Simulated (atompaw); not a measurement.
# Rb: pseudopotential generation

System: rubidium (Rb, Z = 37), core [Ar] 3d10, reference valence 4s2 4p6 5s1 5p0, valence charge 9.
Method: PAW (atompaw) potential, PBE, scalar-relativistic, made with atompaw 4.2.0.5.

Input file:
```
Rb 37
GGA-PBE scalarrelativistic loggrid 1500 logderivrange -4 5 226
5 5 3 0 0 0
5 0 1
5 1 0
0 0 0
c
c
c
v
v
c
c
v
v
c
2
2.95 2.75 2.45 2.85
n
n
y
0.05
y
1.2
n
custom rrkj gramschmidtortho sinc
3 -0.5 troulliermartins
1.70
2.30
2.10
2.95
2.95
2.95
```

The lines that ask for output files, and the closing END, are left off the end of the input.

Run as:
```bash
atompaw < Rb.input > Rb.log
```

Output:
```
 Completed calculations for Rb (AE)

 Exchange-correlation type: GGA, Perdew-Burke-Ernzerhof

 Radial integration grid is logarithmic
 r0 =   2.3004967E-04 h =   8.5118378E-03   n =      1500 rmax =   8.0000000E+01

 Scalar relativistic calculation

 AEatom converged in  35 iterations
   nz     =  37.00
   delta  =       9.099722512656E-15

 All Electron Orbital energies:
  n  l      occupancy      energy
  1  0      2.0000000E+00 -1.1049653E+03
  2  0      2.0000000E+00 -1.4760271E+02
  3  0      2.0000000E+00 -2.1902673E+01
  4  0      2.0000000E+00 -2.3441379E+00
  5  0      1.0000000E+00 -1.6401295E-01
  2  1      6.0000000E+00 -1.3084553E+02
  3  1      6.0000000E+00 -1.6528056E+01
  4  1      6.0000000E+00 -1.1733486E+00
  5  1      0.0000000E+00 -5.5035104E-02
  3  2      1.0000000E+01 -7.6411717E+00

 Total energy
   Total                    :    -5962.39294121811599

 ---
 Completed calculations for Rb (SC)

 Exchange-correlation type: GGA, Perdew-Burke-Ernzerhof

 Radial integration grid is logarithmic
 r0 =   2.3004967E-04 h =   8.5118378E-03   n =      1500 rmax =   8.0000000E+01

 Scalar relativistic calculation

 SCatom converged in   4 iterations
   nz     =  37.00
   delta  =       2.743804193737E-17

 Valence Electron Orbital energies:
  n  l      occupancy      energy
   4  0      2.0000000E+00 -2.3441379E+00
   5  0      1.0000000E+00 -1.6401295E-01
   4  1      6.0000000E+00 -1.1733486E+00
   5  1      0.0000000E+00 -5.5035104E-02

 Total energy
   Total                    :    -5962.39294121995863
   Valence                  :     -239.84879698731464

 PAW parameters:
       lmax =            2
         rc =    2.9679479326870677
        irc =         1113
   rc_shape =    2.7725587161144585
    rc_vloc =    2.4610655049064842
    rc_core =    2.8685903637278902
   Vloc: Norm-conserving Troullier-Martins with l= 3;e=  -5.0000E-01
   Projector type: RRKJ pseudization + Gram-Schmidt ortho.
   Sinc^2 compensation charge shape zeroed at   2.7726E+00

 Number of basis functions     6
 No.   n  nodes  l      Energy         Cp coeff         Occ
  1    4    3    0   -0.2344138E+01  0.1000000E+01  0.2000000E+01
  2    5    4    0   -0.1640130E+00 -0.2755704E-01  0.1000000E+01
  3    4    2    1   -0.1173349E+01  0.1000000E+01  0.6000000E+01
  4    5    3    1   -0.5503510E-01 -0.3180333E+00  0.0000000E+00
  5  999    1    2    0.5000000E-01  0.1000000E+01  0.0000000E+00
  6  999    2    2    0.1200000E+01 -0.2764274E+00  0.0000000E+00

 Eigenvalues of overlap operator (in the basis of projectors):
    1       -8.04413032E-02
    2        6.92201966E-02
    3        2.03115910E-01
    4        4.25565667E+00
    5        1.91392412E+01
    6        6.65863277E+02

The overlap operator has at least one negative eigenvalue!
It might be not positive definite...
Program is stopping.
This probably means that your projectors are too similar
or that your PAW basis is incomplete.
Advice: try to change your input parameters (f.i. : reference energies).
```

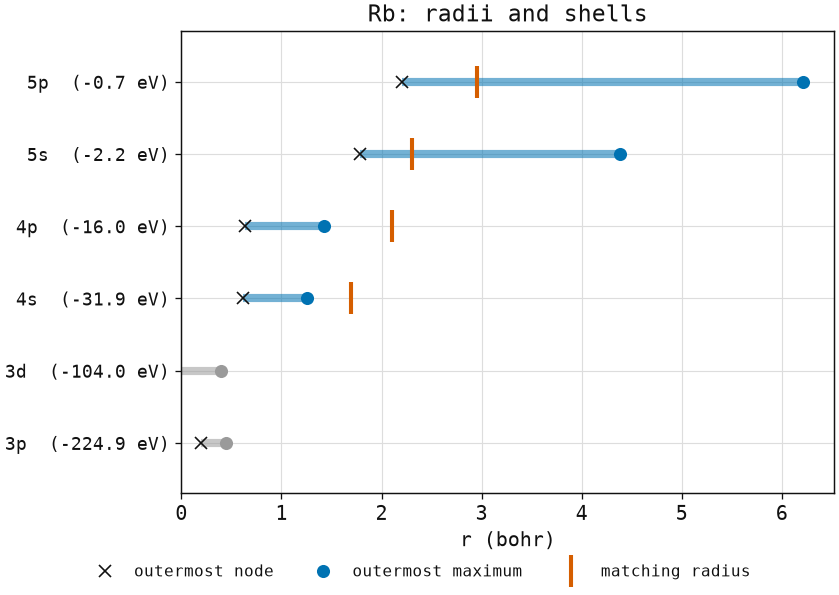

Outer shells of the all-electron reference atom: each bar runs from the outermost node (or the nucleus) to the outermost maximum of u(r); the tick is the radius chosen for the pseudo-wave. Shells without a tick have no pseudo-wave of their own. Levels, nodes and maxima are from ld1.x, scalar-relativistic.

- Radii against the shells: 4s: 1.70 bohr, outside the maximum; 4p: 2.10 bohr, outside the maximum; 5s: 2.30 bohr, between node and maximum; 5p: 2.95 bohr, between node and maximum.

Outcome:

- outcome: ended with an error
- hardware: 1 CPU thread, shared host
- wall time: 6.1 s

What went wrong:

The generator stopped with the message “atompaw: The overlap operator has at least one negative eigenvalue!”. In words: the overlap operator built from these waves and projectors is not positive definite.
